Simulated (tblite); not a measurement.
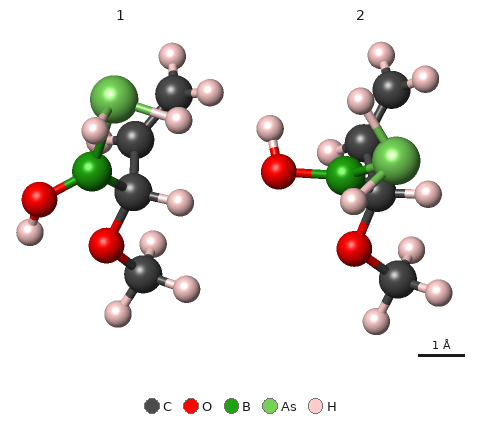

Two geometries of C4H10AsBO2, drawn at one scale. One is the start of a relaxation, the other its converged end. A ball-and-stick model, seen from a free direction.

All numbers below come from tblite 0.8.0, GFN2-xTB geometry optimisation, gas phase. 

Which one is relaxed?

Structure 1 is the relaxed one. The energy falls by 32.8 kcal/mol in 159 geometry steps. The largest move after the best rigid fit is that of an H atom, 2.54 Å. By element the largest moves are H 2.54 Å, As 1.69 Å, O 0.64 Å, C 0.56 Å, B 0.31 Å. Some distances before and after: B–O 1.467 → 1.326 Å, As–H 1.559 → 1.498 Å, C–O 1.398 → 1.430 Å, C–O 1.430 → 1.404 Å. Bond angles that change, for instance: B–O–H 104.1° → 115.7°, C–C–H 118.3° → 114.4°, B–C–H 106.6° → 110.5°. Among other motions, groups turn about B–O by about 90°, As–B by about 90°, B–C by about 55°. Cost: 1.3 s on 1 thread of Intel(R) Xeon(R) Platinum 8488C, with other jobs on the host.
